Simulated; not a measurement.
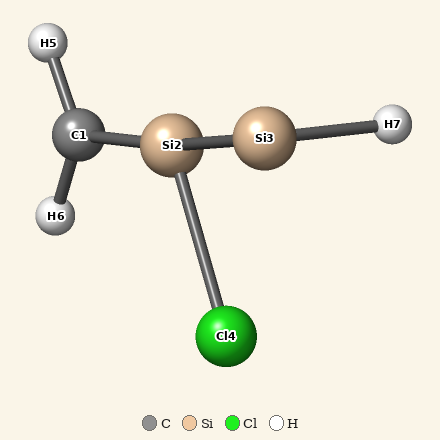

The system is CH3ClSi2; the picture shows the reference structure. First axis: umbrella angle at C1 (between each of its bonds and their common axis; 90 is planar). Second axis: change of the bonds C1–Si2, C1–H5, C1–H6, all alike. Nothing is relaxed (all other coordinates rigid). Grid: 15 × 15 points. Points are written as (first, second). All energies are given in kJ/mol relative to the relaxed molecule at the same level. Theory: RKS B3LYP-D4/def2-TZVP.

Its coordinates:

```xyz
7

C    -0.8130    1.4094    0.2393
Si    0.1111   -0.0144    0.2012
Si    1.3063   -1.9668    0.6287
Cl   -0.6669   -1.6712   -1.0013
H    -0.4826    2.2528    0.8328
H    -1.6824    1.5684   -0.3846
H     2.2274   -1.5782   -0.5161
```

Range: umbrella angle at C1 (between each of its bonds and their common axis; 90 is planar) from 66.0 to 114.0°; change of the bonds C1–Si2, C1–H5, C1–H6, all alike from −0.142 to 0.219 Å.

**What landscape does the calculation give?**

The lowest grid point is at (93.4°, 0.013 Å), 1.1 kJ/mol from the relaxed molecule at the same level. No other kind of well shows on this grid. The highest grid point, (66.0°, −0.142 Å), lies 225 kJ/mol above the lowest. Round the minimum the two coordinates are nearly uncoupled.

| second ↓, first → | 66.0 | 69.4 | 72.9 | 76.3 | 79.7 | 83.1 | 86.6 | 90.0 | 93.4 | 96.9 | 100.3 | 103.7 | 107.1 | 110.6 | 114.0 |
| --- | --- | --- | --- | --- | --- | --- | --- | --- | --- | --- | --- | --- | --- | --- | --- |
| 0.219 | 193 | 188 | 183 | 180 | 176 | 173 | 170 | 168 | 167 | 165 | 165 | 166 | 167 | 170 | 175 |
| 0.193 | 167 | 160 | 154 | 149 | 145 | 142 | 139 | 136 | 135 | 134 | 135 | 136 | 139 | 143 | 149 |
| 0.167 | 143 | 135 | 127 | 121 | 116 | 112 | 109 | 107 | 105 | 105 | 106 | 109 | 112 | 118 | 125 |
| 0.142 | 122 | 112 | 104 | 97 | 91 | 86 | 83 | 81 | 79 | 80 | 81 | 85 | 89 | 96 | 105 |
| 0.116 | 103 | 92 | 82 | 74 | 68 | 62 | 59 | 56 | 55 | 56 | 58 | 62 | 68 | 76 | 86 |
| 0.090 | 87 | 75 | 64 | 55 | 48 | 42 | 38 | 36 | 35 | 36 | 39 | 44 | 51 | 60 | 71 |
| 0.064 | 75 | 62 | 50 | 40 | 32 | 26 | 21 | 19 | 19 | 20 | 24 | 29 | 37 | 48 | 60 |
| 0.039 | 69 | 54 | 41 | 30 | 21 | 15 | 10 | 8 | 7 | 9 | 13 | 20 | 29 | 40 | 54 |
| 0.013 | 67 | 51 | 37 | 25 | 16 | 9 | 4 | 1 | 1 | 3 | 8 | 15 | 25 | 38 | 53 |
| −0.013 | 72 | 54 | 39 | 27 | 16 | 9 | 4 | 1 | 1 | 4 | 9 | 17 | 28 | 42 | 59 |
| −0.039 | 84 | 65 | 49 | 35 | 25 | 17 | 11 | 8 | 9 | 12 | 18 | 26 | 38 | 53 | 71 |
| −0.064 | 104 | 83 | 66 | 52 | 40 | 32 | 26 | 23 | 24 | 27 | 34 | 43 | 56 | 72 | 91 |
| −0.090 | 133 | 112 | 93 | 78 | 66 | 57 | 51 | 48 | 49 | 53 | 60 | 70 | 83 | 101 | 121 |
| −0.116 | 174 | 151 | 131 | 115 | 103 | 93 | 87 | 84 | 85 | 89 | 96 | 107 | 122 | 140 | 162 |
| −0.142 | 226 | 202 | 182 | 165 | 152 | 142 | 135 | 133 | 133 | 138 | 146 | 157 | 173 | 192 | 215 |

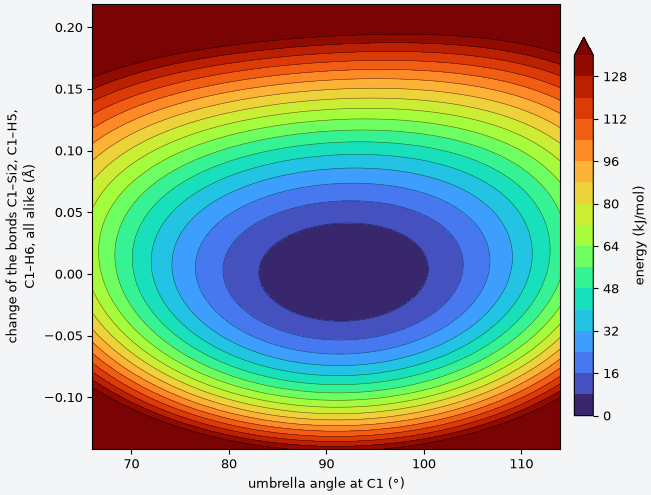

The picture shows filled contours, one colour for all values above the top of the scale. Between grid points the surface is interpolated.

Time for the 225 points that were run: 22 min on 1 thread of Intel(R) Xeon(R) Platinum 8375C CPU @ 2.90GHz (Ice Lake) (shared host).
